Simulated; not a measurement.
## Single-point calculation of InF2

The run: single-point calculation of InF2, multiplicity 2. Method and program: PBE0/def2-TZVP, UKS, dispersion D4, core potentials def2-TZVP.

The geometry was optimised with B3LYP/def2-SVP.

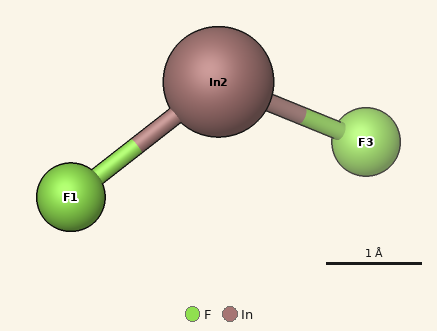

The structure (ball-and-stick view, seen at a tilt; atoms are numbered from 1 in the order of the input). Sticks mark near contacts.

**Input**
```yaml
crystal:
  periodic: [false, false, false]
  atoms:
    - {symbol: F, position_ang: [0.576793, 0.681001, 1.804968]}
    - {symbol: In, position_ang: [0.056462, -0.048042, 0.034062]}
    - {symbol: F, position_ang: [0.833145, -1.779558, -0.546431]}
basis:
  gaussian:
    orbitals: def2-TZVP
hamiltonian:
  xc: pbe0
  dispersion: d4
magnetization:
  spin_polarized: true
  initial_magnetization: 1
```

Command:
```bash
dft run run.yaml --threads 1 --pin off --max-ram 3480MiB --events-out events.jsonl --progress --plain --runs-dir runs
```

**The program's output**
```
Functional definition: PBE0
  name "PBE0"
  parameter a = 0.25
  parameter kappa = 0.804
  parameter beta = 0.06672455060314922
  exchange = (1 - a)*pbe_x(kappa = kappa, mu = beta*pi^2/3) + a*exact_x
  correlation = pbe_c(beta = beta)
793 factors; their error is unknown
mean field evaluation 1: about -10599.9142 eV, gradient 4.2e1 eV
mean field evaluation 2: about -10563.7627 eV, gradient 1.1e2 eV
mean field evaluation 4: about -10605.7885 eV, gradient 1.7e0 eV
mean field evaluation 8: about -10605.8704 eV, gradient 4.6e-2 eV
mean field evaluation 16: about -10605.8704 eV, gradient 3.5e-5 eV
mean field -10605.87044095 eV, -389.7585497877 hartree, gradient 3.4e-5 eV, S^2 0.753995; 0 other end points of the search recorded, 0 dependent functions left out
reference -10605.87047624 eV, -389.7585510845 hartree; 20, 19 occupied and 92, 93 virtual orbitals, 793 factors
Total energy: -10605.90286295 eV, -389.7597412742 hartree
```

**Summary**

```tsv
quantity	value
outcome	converged
total energy	−389.759741 hartree
SCF energy	−389.758551 hartree
dispersion energy	−0.001190 hartree
basis functions	112
⟨S²⟩	0.754
SCF solution under orbital rotations	stable
hardware	1 thread of Arm Neoverse V1, 24 GiB of memory available, shared host
wall time	4.2 s
peak memory	0.22 GiB
```
